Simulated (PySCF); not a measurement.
**C6H10O (SMILES CC(=O)C=C(C)C): density, localisation and related maps**

The calculation's input:

```
{"job": {"xc": "WP04", "basis": "pcSseg-1", "solvent": "chloroform", "kind": "nmr", "pop": true}, "charge": 0, "multiplicity": 1}
C      2.834070    -0.245896     0.362316
C      1.558259     0.156480    -0.342592
O      1.561101     1.022995    -1.196548
C      0.341910    -0.567910     0.070606
C     -0.889902    -0.390426    -0.459756
C     -2.051177    -1.184272     0.048768
C     -1.191940     0.589489    -1.552488
H      3.664580     0.374060     0.003079
H      2.727026    -0.132442     1.452827
H      3.055131    -1.308590     0.170469
H      0.460950    -1.308746     0.867998
H     -2.502691    -1.769795    -0.770242
H     -1.771688    -1.870411     0.859751
H     -2.843393    -0.508820     0.414728
H     -0.473306     0.504472    -2.378730
H     -2.216566     0.460773    -1.929794
H     -1.079703     1.621614    -1.184220
```

Command:

```sh
OMP_NUM_THREADS=1 python ens_run.py task.json out
```

Geometry: PBE0-D3(BJ)/def2-SVP.

The calculation used WP04/pcSseg-1, SCF density, in a chloroform solvent model, non-relativistic in PySCF 2.14.0.

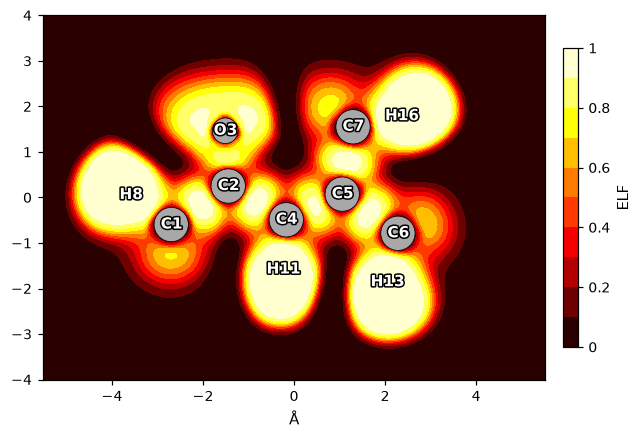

Figure 1. Electron localisation function on the plane of atoms C4, C5 and C6. Grey discs cover the atomic cores.

### Describe what can be read from this map.

- The section cuts through C, O and H sites.
- C–O (1.22 Å): the ELF peaks at about 0.85 between the atoms (a multiple bond).
- C–C (1.35 Å): the ELF peaks at about 0.95 between the atoms, as expected for a covalent bond.
- C–H (1.09 Å): the ELF climbs to about 1 towards the hydrogen, as it does in any bond to H: a covalent bond by its length.
- C–C (1.47 Å): the ELF peaks at about 0.95 between the atoms, as expected for a covalent bond.
- The ELF also peaks beside O3, away from the bonds: lone-pair regions.

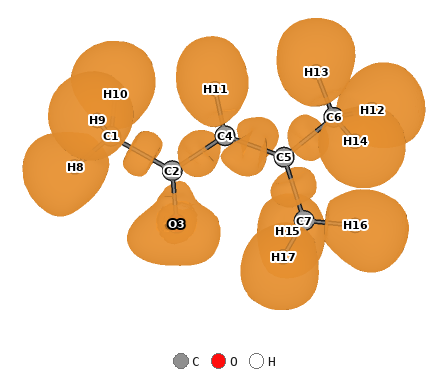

Figure 2. Isosurface of the ELF at 0.75 (orange), seen at a tilt. Core shells and regions of very low density are left out.

### Describe the localisation domains.

The ELF exceeds this value in five regions between bonded C–C atoms (shared pairs), ten regions around hydrogen nuclei and one region on O in which the atom's valence shell and bonds are merged.

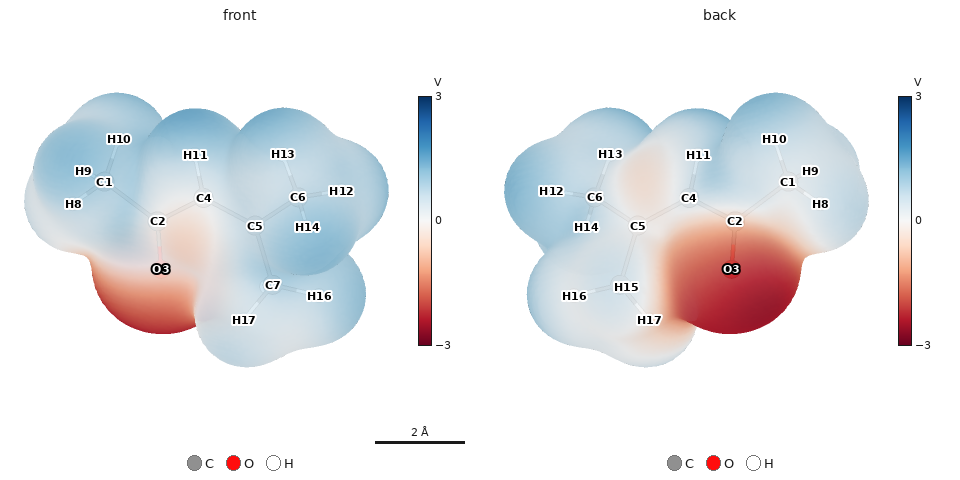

Figure 3. The molecular electrostatic potential painted on the density surface at 0.004 e/bohr³, seen from the front and from behind; the colour scale runs from red (negative) to blue (positive).

### Where is the surface potential most negative and most positive?

The most negative region (about −2.6 V, or −60 kcal/mol for a unit charge) lies over O3, the most positive (about +1.4 V, or +32 kcal/mol for a unit charge) over H11. O3 is a likely acceptor of a hydrogen bond.

### How polar is the molecule by this calculation?

Its dipole moment is 3.71 D.

Run time: the WP04/pcSseg-1 NMR shielding run behind this (17 atoms in its input) needed 26 s of wall time on one thread of Arm Neoverse V1, with a peak memory of 1 GiB. The host was shared, so the time is rough.
